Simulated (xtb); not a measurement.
# C2H7OSi (SMILES COC[SiH2]): GFN2-xTB (GBSA methanol, surface grid normal)

Aim: a geometry optimisation of C2H7OSi. 

Program for the calculation: xtb 6.7.1 later snapshot.

2 further runs of the same task are left out: 2 set aside as unsound or not needed.

### 1 The molecule

C2H7OSi has 11 atoms, charge 0, and is taken as a doublet. As SMILES, `COC[SiH2]`. Geometry: optimised at GFN2-xTB. This is one conformer, not always the lowest. The run starts from this shape.

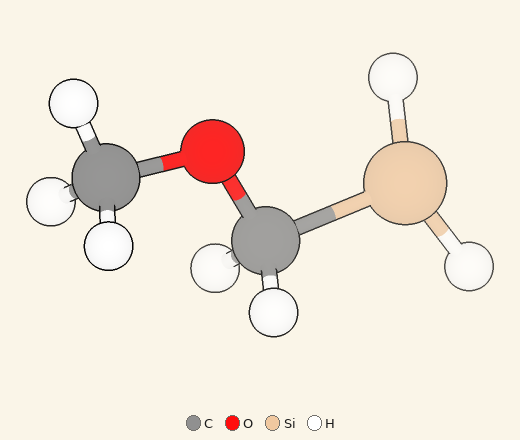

Viewed from a chosen angle; carbon grey, oxygen red, silicon light orange, hydrogen white.

### 2 A geometry optimisation at GFN2-xTB (GBSA methanol, surface grid normal)

The input, detailed.inp:

```
$gbsa
   gbsagrid=normal
$end
```

The input, struc.tmol:

```
$coord
     -0.677939247209      3.359933049585      0.267849780904  c
      0.811656267788      1.184782691095      0.509318985109  o
     -0.511756731810     -1.077351760910      0.003307020718  c
      1.921662496132     -3.692090210510      0.380968786725  si
     -2.274720027996      3.326163643738      1.592604486051  h
     -1.425118059625      3.547223805796     -1.659387407295  h
      0.533526376766      4.966956145966      0.693623974044  h
     -1.292251415803     -1.028426751544     -1.928427715658  h
     -2.127756027284     -1.280005990515      1.293271867910  h
      4.224482751601     -3.141612990407     -1.010644428711  h
      0.818213617440     -6.165552735033     -0.142466452536  h
$end
```

Launch:

```
$ xtb struc.tmol -o --gfn 2 --uhf 1 --gbsa methanol -I detailed.inp | tee struc.out
```

The program printed:

```text
* xtb version 6.7.1
[...]
      * Solvation model:               GBSA
        Solvent                        methanol
[...]
        Solvent mass                       3.2040E+01 g/mol
[...]
          :  # basis functions                  29          :
[...]
          :  # electrons                        25          :
[...]
          :  Hamiltonian                  GFN2-xTB          :
[...]
          :  net charge                          0          :
          :  unpaired electrons                  1          :
[...]
   *** convergence criteria satisfied after 11 iterations ***
[...]
   *** GEOMETRY OPTIMIZATION CONVERGED AFTER 4 ITERATIONS ***
[...]
   *** convergence criteria satisfied after 3 iterations ***
[...]
         ::                     SUMMARY                     ::
         :::::::::::::::::::::::::::::::::::::::::::::::::::::
         :: total energy             -13.567209721228 Eh    ::
         :: w/o Gsasa/hb/shift       -13.564622432299 Eh    ::
         :: gradient norm              0.000287256461 Eh/a0 ::
         :: HOMO-LUMO gap              3.085357788115 eV    ::
         ::.................................................::
         :: SCC energy               -13.692655264753 Eh    ::
         :: -> isotropic ES            0.029413329412 Eh    ::
         :: -> anisotropic ES         -0.001593554199 Eh    ::
         :: -> anisotropic XC          0.001962954389 Eh    ::
         :: -> dispersion             -0.005643788678 Eh    ::
         :: -> Gsolv                  -0.004981677031 Eh    ::
         ::    -> Gelec               -0.002394388102 Eh    ::
         ::    -> Gsasa               -0.005564584789 Eh    ::
         ::    -> Ghb                 -0.000379633662 Eh    ::
         ::    -> Gshift               0.003356929523 Eh    ::
[...]
        13        1.0000           -0.2876498              -7.8274 (HOMO)
        14                         -0.1742650              -4.7420 (LUMO)
[...]
     #   Z          covCN         q      C6AA      α(0)
     1   6          3.649     0.047    20.096     6.440
     2   8          1.715    -0.359    20.058     6.047
     3   6          3.596     0.000    21.190     6.663
     4  14          2.729     0.341   181.963    29.625
     5   1          0.924     0.027     2.627     2.535
     6   1          0.924     0.025     2.655     2.548
     7   1          0.925     0.058     2.227     2.334
     8   1          0.923    -0.018     3.381     2.876
     9   1          0.923    -0.007     3.188     2.792
    10   1          0.920    -0.054     4.190     3.201
    11   1          0.919    -0.060     4.357     3.265
[...]
          | TOTAL ENERGY              -13.567209721228 Eh   |
          | GRADIENT NORM               0.000287256461 Eh/α |
          | HOMO-LUMO GAP               3.085357788115 eV   |
           -------------------------------------------------
[...]
```

Standard error:

```text
normal termination of xtb
```

Run time: 0.059 s. Hardware: 1 thread of Arm Neoverse N1, shared host.

Step by step:

```csv
step,energy from the first frame kept (eV)
0,0.0000
1,-0.0010
2,-0.0012
3,-0.0013
```

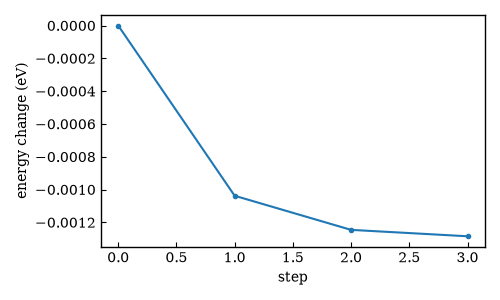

Energy along the run.

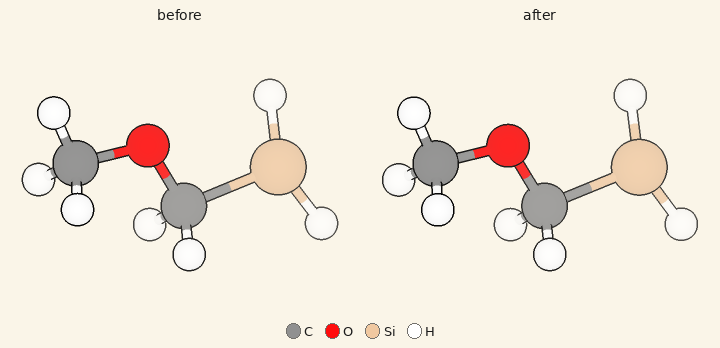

Before and after, at one scale.

After the run. Bond lengths: C1–O2 1.406 Å, O2–C3 1.416 Å, C3–Si4 1.904 Å, C1–H5 1.097 Å, C1–H6 1.098 Å, C1–H7 1.088 Å, C3–H8 1.103 Å, C3–H9 1.099 Å, Si4–H10 1.455 Å, Si4–H11 1.459 Å. Some angles: C1–O2–C3 113.8°, O2–C3–Si4 105.6°, O2–C1–H5 111.0°, O2–C1–H6 111.0°, O2–C1–H7 106.7°, O2–C3–H8 109.8°, O2–C3–H9 110.3°, Si4–C3–H8 111.5°, Si4–C3–H9 113.0°, C3–Si4–H10 111.0°.

### 3 Results

At GFN2-xTB (GBSA methanol, surface grid normal):

| quantity | value |
| --- | --- |
| total energy at the end | -13.56721 Eh |
| dipole moment | 1.29 D |
| HOMO energy (partly filled) | -7.83 eV |
| LUMO energy | -4.74 eV |
| dispersion energy | -14.82 kJ/mol |
| solvent term in the energy | -13.1 kJ/mol |
| mean polarisability (D4 model) | 68.3 bohr³ |

**Reading.** At the final geometry: Bond lengths: C1–O2 1.406 Å, O2–C3 1.416 Å, C3–Si4 1.904 Å, C1–H5 1.097 Å, C1–H6 1.098 Å, C1–H7 1.088 Å, C3–H8 1.103 Å, C3–H9 1.099 Å, Si4–H10 1.455 Å, Si4–H11 1.459 Å. Some angles: C1–O2–C3 113.8°, O2–C3–Si4 105.6°, O2–C1–H5 111.0°, O2–C1–H6 111.0°, O2–C1–H7 106.7°, O2–C3–H8 109.8°, O2–C3–H9 110.3°, Si4–C3–H8 111.5°, Si4–C3–H9 113.0°, C3–Si4–H10 111.0°. The optimisation took 4 steps and changed the energy by -0.001 eV. Mulliken charges run from -0.36 on O2 to +0.34 on Si4.
